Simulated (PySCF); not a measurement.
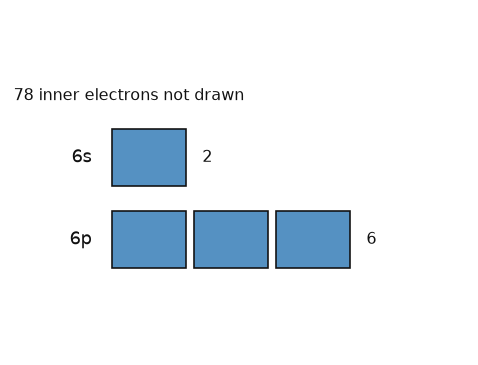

The outer shells of the nominal configuration: a box for each of the 2l + 1 orbitals, shaded by the share of the shell that is filled, with the electron count at the right.

## Run report: Fr⁺, atomic calculation

System: Fr⁺, configuration 1s2 2s2 2p6 3s2 3p6 3d10 4s2 4p6 4d10 4f14 5s2 5p6 5d10 6s2 6p6, multiplicity 1.
Method: unrestricted BP86, jorge-DZP-DKH, spin-free X2C-1e, Gaussian nucleus (PySCF).

## Input
```python
from pyscf import gto, scf, dft, mp, cc
import basis_set_exchange as bse
mol = gto.M(atom="Fr 0 0 0", charge=1, spin=0, symmetry="D2h",
            basis=gto.basis.parse(bse.get_basis("jorge-DZP-DKH", elements=["Fr"], fmt="nwchem", header=False)),
            nucmod="G")
mf = dft.UKS(mol, xc="B88,P86").sfx2c1e()
mf.irrep_nelec = {'Ag': (12, 12), 'B1g': (3, 3), 'B2g': (3, 3), 'B3g': (3, 3), 'Au': (1, 1), 'B1u': (7, 7), 'B2u': (7, 7), 'B3u': (7, 7)}
mf.kernel()
```

The script is an equivalent of what the driver set up; the driver started from orbitals of its own, so the log can be shorter than this script's would be, and it computed the properties (radii, ⟨L²⟩, response) afterwards. It also set what the script leaves out: ang = 6. It held the occupations shell by shell, which the script's counts by irreducible representation don't always enforce.

Hardware: 1 thread of Arm Neoverse V1, 23 GiB of memory available, shared host.

The run was one of a batch that the task file lists, launched with:
```bash
OMP_NUM_THREADS=1 python <driver script> TASK.json OUT
```

## Log (extracts)
```
damping factor = 0
level_shift factor = 0
DIIS = <class 'pyscf.scf.diis.CDIIS'>
diis_start_cycle = 1
diis_space = 10
diis_damp = 0
SCF conv_tol = 1e-09
SCF conv_tol_grad = None
number electrons alpha = 43  beta = 43
XC functionals = B88,P86
    A. D. Becke.,  Phys. Rev. A 38, 3098 (1988)
    J. P. Perdew.,  Phys. Rev. B 33, 8822 (1986)
cycle= 1 E= -24246.6839228136  delta_E= -0.22  |g|= 0.179  |ddm|= 1.19
cycle= 2 E= -24246.6868560431  delta_E= -0.00293  |g|= 0.14  |ddm|= 0.664
cycle= 3 E= -24246.6946011139  delta_E= -0.00775  |g|= 0.00479  |ddm|= 0.329
cycle= 4 E= -24246.6946115511  delta_E= -1.04e-05  |g|= 0.000271  |ddm|= 0.0127
cycle= 5 E= -24246.6946115858  delta_E= -3.47e-08  |g|= 2.84e-06  |ddm|= 0.000728
cycle= 6 E= -24246.6946115858  delta_E= -1.09e-11  |g|= 1.22e-08  |ddm|= 8.12e-06
converged SCF energy = -24246.6946115858  <S^2> = 2.8421709e-14  2S+1 = 1
```

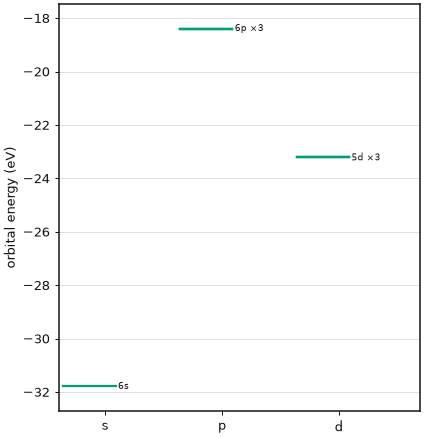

Orbital energies of the mean field, from the top down to −31.8 eV, by angular momentum; ×n counts the orbitals under one label. The highest filled orbital is 6p at −18.4 eV, the lowest empty one d at −12.8 eV.

## What the run reported

```tsv
quantity	value
outcome	converged
total energy	−24246.6946 hartree
⟨L²⟩	2.05
SCF iterations	6
```

## What is odd here

This input holds a deliberate oddity: grid misses charge; angular grid far too coarse. The program ran to the end. Its numbers are those of this setting; this run alone doesn't show how far the oddity moves them. ⟨L²⟩ departs from that of the intended term, so the determinant mixes terms.

Time and hardware: the PySCF run behind this needed 0.09 s (wall time) on one thread of Arm Neoverse V1. The machine was shared with other jobs. Work shared with other runs, such as the integrals, isn't counted.
